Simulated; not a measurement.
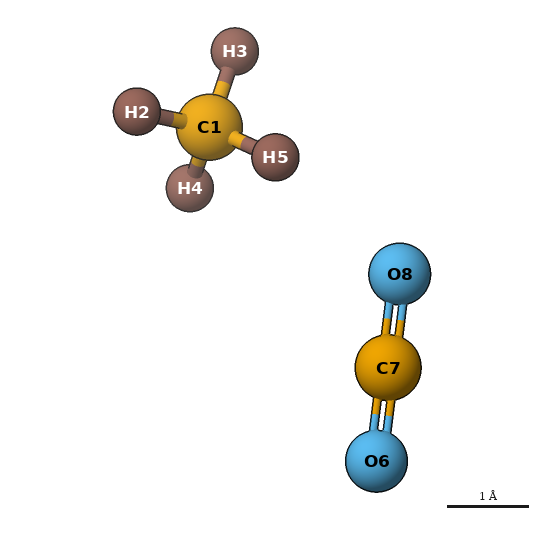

Atoms carry their numbers in the input. The computed structure is the end point of a PBE-D4/def2-SVP optimisation. No frequency run is at hand to confirm it as a minimum.

How are the neighbours of atom 1 arranged?

Answer. C1 has 4 neighbours (H2 at 1.11, H3 at 1.11, H4 at 1.11, H5 at 1.11 Å); the arrangement is tetrahedral.

Describe the coordination of atom 7.

Answer. C7 has 2 neighbours (O6 at 1.17, O8 at 1.17 Å); the arrangement is linear.

Time and hardware: the calculation behind this (8 atoms in its input) took 6.5 s of wall time on 4 threads of Arm Neoverse N1. The host was shared, so the time is rough. The program was a development build.
